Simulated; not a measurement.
# ZrAs3: one candidate structure, part 2 of 2

Where does ZrAs3 go from the start given, TiAl3 (D0_22) type (I4/mmm, No. 139)?

DFT PBE, scalar-relativistic, plane waves, PAW.

### Step 4. Relaxing cell and atoms

The input, input.yaml:

```yaml
crystal:
  lattice:
    - [-1.9929141555, 1.9929141555, 4.8051822436]
    - [1.9929141555, -1.9929141555, 4.8051822436]
    - [1.9929141555, 1.9929141555, -4.8051822436]
  atoms:
    - { symbol: Zr, position: [0.0, 0.0, 0.0] }
    - { symbol: As, position: [0.5, 0.5, 0.0] }
    - { symbol: As, position: [0.25, 0.75, 0.5] }
    - { symbol: As, position: [0.75, 0.25, 0.5] }
basis:
  ecutwfc: 420
kpoints:
  mp_grid: { grid: [16, 16, 16] }
hamiltonian:
  xc: pbe
scf:
  occupations: { method: gaussian, width: 0.1 }
output:
  forces: true
  stress: true
  eigenvalues: true
  write_density: true
  write_potential: true
  elf: true
  volumetric_format: npy
relax:
  adjacent_minimum: "off"
  f_tol: 0.01
  max_steps: 80
  cell: { stress_tol: 0.05 }
```

Launch:

```console
$ dft run input.yaml --threads 1 --pin off --max-ram 2560MiB --backend cpu --events-out ev --progress --plain --runs-dir out
```

Output:

```text
Warning: RAYON_NUM_THREADS=1 ignored (pool sized by the plan → 1); use --threads N
Engine: dft, x86_64-unknown-linux-gnu
Pseudopotentials: kind: paw
Pseudopotential: Zr, paw, valence charge 12, recommended cutoff 420 eV (normal), Zr.paw
Pseudopotential: As, paw, valence charge 15, recommended cutoff 420 eV (normal), As.paw
Functional definition: PBE
  parameter kappa = 0.804
  parameter beta = 0.06672455060314922
  exchange = pbe_x(kappa = kappa, mu = beta*pi^2/3)
  correlation = pbe_c(beta = beta)
Crystal: 4 atoms, lattice volume = 76.339 Å³
Basis set: ecut = 420 eV, 1493 PW (Γ), exchange–correlation on 80×80×80 points (8 copies of the dense FFT grid, shifted against one another)
Bands: 35, of which v1, the nominal top of the filled ones, is band 29 counted from 1 (28 counted from 0)
Symmetry: 16 space group operations
Space group: I4/mmm (ITA 139), of the structure as read, at distance tolerance 4.2e-5 Å
k-points: 349 of 4096
Non-local potential: Zr, projectors of the file, l = 0: 3, l = 1: 2, l = 2: 2, l = 3: 2
Non-local potential: As, projectors of the file, l = 0: 2, l = 1: 2, l = 2: 3, l = 3: 1
PAW form: soft (Blöchl's): semilocal exchange-correlation on the pseudo side does not see the compensation charge
PAW one-centre angular grid: Zr, 590 points (default); XC on 64 Gauss nodes
PAW one-centre angular grid: As, 590 points (default); XC on 64 Gauss nodes
Initial density: superposition of atomic densities (neutral atoms: chi_scale 0, normalization atom), corrected by the library's trained network
Initial wavefunctions: pseudopotential atomic-orbital guess
Functional: x = pbe(κ = 0.804, μ = 0.2195149727645171), c = pbe(β = 0.06672455060314922)
SCF iter   1: F=—  HF=-18753.464449 eV  |F-HF|=—  |Δ(HF+E_count)|=         —  Δρ=2.99e-3  dr2=1.65e-2  ethr=1.77e-3  ⟨swp⟩=5.8  Hψ=45542  notcnv=0
preconditioner: auto → Kerker (q_TF=auto, 2.599 Å⁻¹)  [metal: Δε(μ)=0.006 eV  Ē_g=7.793 eV  σ=0.100 eV  W_gap=0.03  n_scr=30 (ndim 8)  ℏωp=18.5 eV  f_vac=0.000  D(μ)=2.29/eV (n_scr^D=14)]
SCF iter   2: F=—  HF=-18753.462592 eV  |F-HF|=—  |Δ(HF+E_count)|=   1.86e-3  Δρ=1.63e-3  dr2=4.73e-3  ethr=2.89e-5  ⟨swp⟩=1.1  Hψ=15040  notcnv=0
SCF iter   3: F=—  HF=-18753.462275 eV  |F-HF|=—  |Δ(HF+E_count)|=   3.16e-4  Δρ=5.43e-4  dr2=5.29e-4  ethr=8.29e-6  ⟨swp⟩=2.1  Hψ=13804  notcnv=0
SCF iter   4: F=—  HF=-18753.462157 eV  |F-HF|=—  |Δ(HF+E_count)|=   1.18e-4  Δρ=2.45e-4  dr2=1.09e-4  ethr=9.29e-7  ⟨swp⟩=2.0  Hψ=21331  notcnv=0
SCF iter   5: F=—  HF=-18753.462096 eV  |F-HF|=—  |Δ(HF+E_count)|=   6.14e-5  Δρ=1.21e-4  dr2=9.65e-6  ethr=1.91e-7  ⟨swp⟩=2.5  Hψ=20534  notcnv=0
SCF iter   6: F=—  HF=-18753.462100 eV  |F-HF|=—  |Δ(HF+E_count)|=   4.08e-6  Δρ=2.16e-5  dr2=3.30e-7  ethr=1.69e-8  ⟨swp⟩=2.9  Hψ=21835  notcnv=0
SCF iter   7: F=—  HF=-18753.462100 eV  |F-HF|=—  |Δ(HF+E_count)|=   9.99e-8  Δρ=6.32e-6  dr2=4.24e-8  ethr=1.75e-10  ⟨swp⟩=11.2  Hψ=100178  notcnv=0
SCF iter   8: F=-18753.462100 eV  HF=-18753.462100 eV  |F-HF|=5.49e-9  |Δ(HF+E_count)|=   6.04e-8  Δρ=3.31e-6  dr2=7.64e-9  ethr=7.45e-11  ⟨swp⟩=7.5  Hψ=73526  notcnv=0
SCF 1 converged in 8 iterations: F = -18753.462100 eV  dr2 = 7.64e-9
relax step   1: F+E_penalty+E_count = -18753.46209983 eV  Δ(F+E_penalty+E_count) = +0.000e0 eV  max|allowed force component| = 1.301e-18 eV/Å  Δτ_max = 0.0000 Å  P = -0.060 GPa  Ω = 76.339 Å³  (8 SCF iters, dr2 threshold 1.00e-7 eV, accepted)
Crystal: 4 atoms, lattice volume = 76.373 Å³
Initial density: handed on by an earlier stage of this run
Initial wavefunctions: those handed on with the density
iter 1 solved again at ethr=6.98e-7 eV; its pass at ethr=3.10e-3 eV (dr2=3.98e-4 eV) is discarded
SCF iter   1: F=—  HF=-18753.462729 eV  |F-HF|=—  |Δ(HF+E_count)|=         —  Δρ=5.06e-4  dr2=4.37e-4  ethr=6.98e-7  ⟨swp⟩=2.0  Hψ=55135  notcnv=0
preconditioner: auto → Kerker (q_TF=auto, 2.598 Å⁻¹)  [metal: Δε(μ)=0.005 eV  Ē_g=7.818 eV  σ=0.100 eV  W_gap=0.03  n_scr=30 (ndim 8)  ℏωp=18.5 eV  f_vac=0.000  D(μ)=2.20/eV (n_scr^D=14)]
SCF iter   2: F=—  HF=-18753.462652 eV  |F-HF|=—  |Δ(HF+E_count)|=   7.66e-5  Δρ=3.10e-4  dr2=1.71e-4  ethr=6.98e-7  ⟨swp⟩=1.1  Hψ=12266  notcnv=0
SCF iter   3: F=—  HF=-18753.462604 eV  |F-HF|=—  |Δ(HF+E_count)|=   4.81e-5  Δρ=8.75e-5  dr2=1.35e-5  ethr=2.99e-7  ⟨swp⟩=2.0  Hψ=17793  notcnv=0
SCF iter   4: F=—  HF=-18753.462599 eV  |F-HF|=—  |Δ(HF+E_count)|=   5.23e-6  Δρ=3.84e-5  dr2=1.25e-6  ethr=2.38e-8  ⟨swp⟩=2.0  Hψ=18337  notcnv=0
SCF iter   5: F=-18753.462599 eV  HF=-18753.462599 eV  |F-HF|=1.82e-8  |Δ(HF+E_count)|=   2.16e-7  Δρ=1.51e-5  dr2=1.74e-7  ethr=3.88e-10  ⟨swp⟩=8.8  Hψ=79620  notcnv=0
SCF 2 converged in 5 iterations: F = -18753.462599 eV  dr2 = 1.74e-7
  Residual-converged pass: ⟨swp⟩=1.0  Hψ=13617  notcnv=0  max |occ|·‖R‖ = 7.1e-9 eV (tolerance 1.0e-8 eV)  dr2=1.74e-7  dr2_onsite=4.21e-9  max |Δocc| = 8.0e-11
relax step   2: F+E_penalty+E_count = -18753.46259860 eV  Δ(F+E_penalty+E_count) = -4.988e-4 eV  max|allowed force component| = 1.626e-19 eV/Å  Δτ_max = 0.0000 Å  P = +0.013 GPa  Ω = 76.373 Å³  energy of the carried Pulay correction = -1.941e-6 eV  (5 SCF iters, dr2 threshold 2.21e-7 eV, accepted)
Initial wavefunctions: pseudopotential atomic-orbital guess (no wavefunctions were taken with the density)
iter 1 solved again at ethr=3.04e-8 eV; its pass at ethr=3.10e-3 eV (dr2=1.73e-5 eV) is discarded
SCF iter   1: F=—  HF=-18753.462601 eV  |F-HF|=—  |Δ(HF+E_count)|=         —  Δρ=1.70e-5  dr2=1.77e-7  ethr=3.04e-8  ⟨swp⟩=3.0  Hψ=78319  notcnv=0
preconditioner: auto → Kerker (q_TF=auto, 2.598 Å⁻¹)  [metal: Δε(μ)=0.002 eV  Ē_g=7.817 eV  σ=0.100 eV  W_gap=0.01  n_scr=30 (ndim 8)  ℏωp=18.5 eV  f_vac=0.000  D(μ)=2.21/eV (n_scr^D=14)]
SCF iter   2: F=—  HF=-18753.462602 eV  |F-HF|=—  |Δ(HF+E_count)|=   4.64e-7  Δρ=1.09e-5  dr2=9.27e-8  ethr=3.11e-10  ⟨swp⟩=1.4  Hψ=12664  notcnv=0
SCF iter   3: F=—  HF=-18753.462602 eV  |F-HF|=—  |Δ(HF+E_count)|=   4.16e-8  Δρ=1.97e-6  dr2=6.59e-9  ethr=1.63e-10  ⟨swp⟩=2.0  Hψ=15486  notcnv=0
SCF iter   4: F=—  HF=-18753.462602 eV  |F-HF|=—  |Δ(HF+E_count)|=  8.48e-10  Δρ=1.16e-6  dr2=1.54e-9  ethr=1.16e-11  ⟨swp⟩=2.0  Hψ=18095  notcnv=0
SCF iter   5: F=—  HF=-18753.462602 eV  |F-HF|=—  |Δ(HF+E_count)|=  7.86e-10  Δρ=2.53e-7  dr2=8.36e-11  ethr=2.71e-12  ⟨swp⟩=2.0  Hψ=18332  notcnv=0
SCF iter   6: F=-18753.462602 eV  HF=-18753.462602 eV  |F-HF|=0.00e0  |Δ(HF+E_count)|=  1.09e-11  Δρ=5.40e-8  dr2=3.99e-12  ethr=1.00e-12  ⟨swp⟩=5.0  Hψ=51275  notcnv=0
SCF 3 converged in 6 iterations: F = -18753.462602 eV  dr2 = 3.99e-12
relax step   3: F+E_penalty+E_count = -18753.46260190 eV  Δ(F+E_penalty+E_count) = -3.295e-6 eV  max|allowed force component| = 6.505e-19 eV/Å  Δτ_max = 0.0000 Å  P = +0.014 GPa  Ω = 76.373 Å³  stress off target by 4.03e-2 GPa  SCF on the basis re-selected at this cell (its energy is not comparable with the rows above)  (6 SCF iters)
basis re-selected at this cell: Δ(F+E_penalty+E_count) = -3.295e-6 eV, ΔP = +0.000 GPa vs the last step (what re-selecting the basis moved, of the pressure what is left beyond the Pulay correction that the steps carried, after the strain that the cell walked since its last selection, with what the two solves' SCF thresholds leave and, on support functions, any second-order correction that the steps lacked; it is no measure of the basis error at this ecutwfc). This SCF's stress stands 4.03e-2 GPa from its target on what of the cell is left free (relax.cell.stress_tol is 5.00e-2 GPa) and its largest allowed force component is 6.51e-19 eV/Å (relax.f_tol is 1.00e-2 eV/Å): within both
SCF converged after 6 iterations
Free energy (F): -18753.462602 eV
Harris-Foulkes:  -18753.462602 eV  (|F-HF|=0.00e0)
Internal energy: -18753.451570 eV  (E = F + TS)
E sigma→0 (E₀):  -18753.457086 eV
Entropy (-TS):   -0.011032 eV (-2.758 meV/atom)
Fermi energy:    14.006792 eV
--- Per-component energies (eV) ---
  E_band       = -653.696525
  E_kinetic    = 641.699024
  E_local      = -4984.540969  (includes V_loc(G=0)·N_el)
  E_nonlocal   = -1933.106253
  E_hartree    = 2716.934832
  E_xc         = -401.289994
  E_vxc        = -431.286650  (∫ρ·V_xc dr)
  E_paw        = -8457.113108  (= ΣΔE_a)
  E_vpaw       = 619.668627  (= ΣTr[D̂ρ^β])
  E_aug_tail   = 0.000048  (compensation charges beyond the density's cutoff)
  E_ewald      = -6336.035150
  E_smearing   = -0.011032  (= −TS)
  E_closure    = 0.000000  (closes the sum)
  Σ components = -18753.462602   (vs F -18753.462602, Δ=0.00e0)
--- Forces (eV/Å), atoms counted from 1 ---
  atom   1  Zr     0.00000000     0.00000000    -0.00000000
  atom   2  As     0.00000000     0.00000000     0.00000000
  atom   3  As     0.00000000    -0.00000000     0.00000000
  atom   4  As    -0.00000000     0.00000000     0.00000000
  max |Σ_I F_I| component: 8.67e-19 eV/Å
--- Stress (GPa, compression-positive) ---
        0.040334       0.000000       0.000000
        0.000000       0.040334      -0.000000
        0.000000       0.000000      -0.039414
  P = ⅓ Tr σ = 0.0138 GPa (0.138 kbar)
--- Band table (eV; the first three rows and the last of 349) ---
  k-point 0: bands = ["-35.7828", "-22.1141", "-22.0848", "-22.0561", "-22.0536", "-22.0536", "-22.0446", "-22.0353", "-22.0353", "-22.0205", "-22.0156", "-21.7691", "-21.7321", "-21.7321", "-21.6580", "-21.6418", "-13.7974", "-13.7974", "-13.7855", "-0.4207", "3.8021", "6.1937", "8.3067", "9.8015", "9.8015", "10.9940", "12.5414", "12.5414", "14.4167", "15.0686", "15.6179", "16.2922", "16.2922", "17.2049", "17.7938"]
  k-point 1: bands = ["-35.7825", "-22.1123", "-22.0840", "-22.0553", "-22.0537", "-22.0529", "-22.0453", "-22.0361", "-22.0352", "-22.0214", "-22.0173", "-21.7692", "-21.7322", "-21.7322", "-21.6582", "-21.6417", "-13.7999", "-13.7998", "-13.7849", "-0.3493", "3.8389", "5.9247", "8.2920", "9.7629", "10.2034", "10.7626", "11.9579", "12.8716", "14.7523", "15.0886", "15.6249", "16.2721", "16.4423", "17.3037", "17.4802"]
  k-point 2: bands = ["-35.7818", "-22.1074", "-22.0816", "-22.0540", "-22.0530", "-22.0507", "-22.0473", "-22.0384", "-22.0350", "-22.0270", "-22.0190", "-21.7693", "-21.7323", "-21.7322", "-21.6587", "-21.6415", "-13.8070", "-13.8067", "-13.7832", "-0.1381", "3.9301", "5.3447", "8.2409", "9.6829", "10.3448", "11.0263", "11.1750", "13.5711", "14.9632", "15.0911", "15.1341", "16.2211", "16.7767", "16.8286", "17.1037"]
  k-point 348: bands = ["-35.7827", "-22.1141", "-22.0848", "-22.0560", "-22.0541", "-22.0541", "-22.0446", "-22.0351", "-22.0351", "-22.0208", "-22.0156", "-21.7689", "-21.7318", "-21.7318", "-21.6581", "-21.6416", "-13.7985", "-13.7985", "-13.7950", "0.4383", "1.9525", "5.9349", "9.7822", "9.7822", "10.7713", "13.2963", "13.6378", "14.0571", "14.0571", "14.0599", "14.0599", "14.3875", "14.4858", "15.8273", "16.6177"]
--- Relaxed structure (2 steps of the walk, 2 accepted, 1 SCFs on fresh bases) ---
  F+E_penalty+E_count = -18753.46260190 eV   max|allowed force component| = 6.505e-19 eV/Å   (the final SCF, on the basis selected at the relaxed cell)
  cell:  # Å, volume = 76.3733 Å³
    - [-1.9886434370645234, 1.9886434370645234, 4.828002321090453]
    - [1.9886434370645234, -1.9886434370645234, 4.828002321090453]
    - [1.9886434370645234, 1.9886434370645234, -4.828002321090453]
  atoms:
    - { symbol: Zr, position: [1.8874781496484384e-37, 2.1468996807970992e-72, 1.8874781496484384e-37] }
    - { symbol: As, position: [0.5, 0.5, 5.729437265246864e-36] }
    - { symbol: As, position: [0.25000000000000006, 0.75, 0.5] }
    - { symbol: As, position: [0.75, 0.25000000000000006, 0.5] }
```

It took 4.3 min on 1 thread of Intel Xeon Platinum 8259CL at 2.50GHz (Skylake/Cascade Lake), shared host; peak memory 0.96 GiB.

Relaxation path:

| step | energy from step 1 (eV/cell) | largest force component (eV/Å) | pressure (GPa) | volume (Å³) |
| --- | --- | --- | --- | --- |
| 1 | 0.0000 | 0.0000 | -0.06 | 76.34 |
| 2 | -0.0005 | 0.0000 | 0.01 | 76.37 |
| 3 | -0.0005 | 0.0000 | 0.01 | 76.37 |

Step 1 is the start. Step 3 repeats the geometry before it on a plane-wave basis chosen anew for that cell, so its energy need not be comparable with the rows above.

Lengths and angles in the start's conventional setting:

|  | before | after | change |
| --- | --- | --- | --- |
| a (Å) | 3.986 | 3.977 | -0.2 % |
| b (Å) | 3.986 | 3.977 | -0.2 % |
| c (Å) | 9.610 | 9.656 | +0.5 % |
| volume (Å³/atom) | 19.08 | 19.09 | 0.0 % |
| shortest distance (Å) | 2.818 | 2.812 | -0.2 % |
| space group (0.01 Å) | I4/mmm | I4/mmm | same |

Forces and stress were held to the start's 16 operations: a distortion of lower symmetry was not tested.

Axes a, b and c in the maps are those of this run's conventional cell (a, b, c = 3.977, 3.977, 9.656 Å).

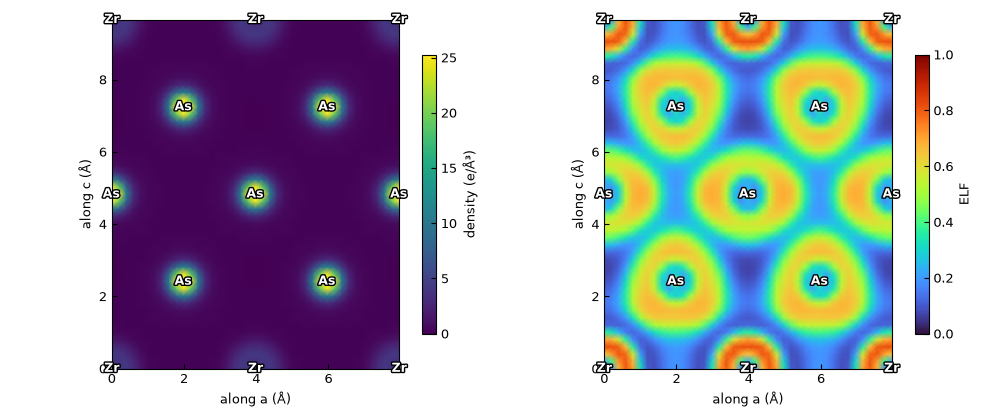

Density (left) and ELF (right) in a lattice plane of the grid's cell (edges 3.98 and 9.66 Å, at 0.000 of the third edge), which holds Zr and As. Only atoms in the plane are labelled; the density scale stops at 25.27 e/Å³. Both are smooth fields of the valence electrons: close to the nuclei they are not physical.

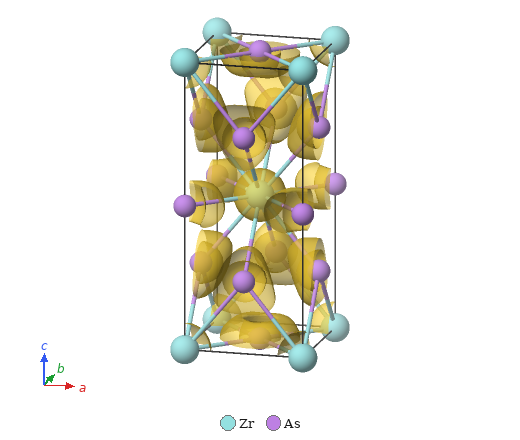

Surface of ELF = 0.61, drawn in one cell.

Outside the cores ELF peaks at 0.71 on the As–Zr line, 1.0 Å from As; 0.67 in the shell around As, 0.8 Å from As.

### Step 5. The same system, input altered

The input, input.yaml:

```yaml
crystal:
  lattice:
    - [-1.9886434371, 1.9886434371, 4.8280023211]
    - [1.9886434371, -1.9886434371, 4.8280023211]
    - [1.9886434371, 1.9886434371, -4.8280023211]
  atoms:
    - { symbol: Zr, position: [0.0, 0.0, 0.0] }
    - { symbol: As, position: [0.5, 0.5, 0.0] }
    - { symbol: As, position: [0.25, 0.75, 0.5] }
    - { symbol: As, position: [0.75, 0.25, 0.5] }
basis:
  ecutwfc: 420
kpoints:
  mp_grid: { grid: [16, 16, 16] }
  KSPACING: 60
hamiltonian:
  xc: pbe
scf:
  occupations: { method: gaussian, width: 0.1 }
  max_iter: 80
output:
  forces: true
  eigenvalues: true
  stress: true
```

Launch:

```console
$ dft run input.yaml --threads 1 --pin off --max-ram 2560MiB --backend cpu --events-out ev --progress --plain --runs-dir out
```

Output:

```text
Error: YAML parse error: error: line 15 column 3: unknown field `KSPACING`, expected one of mp_grid, list, band_path, initial_grid, further_shifts
  --> <input>:15:3
   |
13 | kpoints:
14 |   mp_grid: { grid: [16, 16, 16] }
15 |   KSPACING: 60
   |   ^ unknown field `KSPACING`, expected one of mp_grid, list, band_path, initial_grid, further_shifts
16 | hamiltonian:
17 |   xc: pbe
   |
```

Wall time 0.04 s (1 thread of Intel Xeon Platinum 8259CL at 2.50GHz (Skylake/Cascade Lake), shared host); peak memory 0.03 GiB.

### Step 6. Why it ended so

The program refused the input before any cycle. Its message: «line 15 column 3: unknown field `KSPACING`, expected one of mp_grid, list, band_path, initial_grid, further_shifts»

Look at the input: kpoints.KSPACING is 60. A setting was typed under another program's name, or in the wrong section.

What to do: delete kpoints.KSPACING.

### Step 7. Results

The summary covers parts 1 to 2. Changes of volume or cell count from the first structure of part 1.

Formation energies count from the elements, computed with the same settings in runs not shown here.

```
                          quantity                                                                      value
               cell (conventional)  a = 3.977 Å, b = 3.977 Å, c = 9.656 Å, α = 90.00°, β = 90.00°, γ = 90.00°
                       space group                                                           I4/mmm (No. 139)
                            volume                                                              19.09 Å³/atom
                   gap on the mesh                                                               none (metal)
formation energy from the elements                                                             -0.304 eV/atom
```

The space group stayed I4/mmm, and from the first guess the volume went from 19.74 to 19.09 Å³/atom. With -0.30 eV/atom it lies under the elements, which doesn't yet make it stable against other compounds of them.
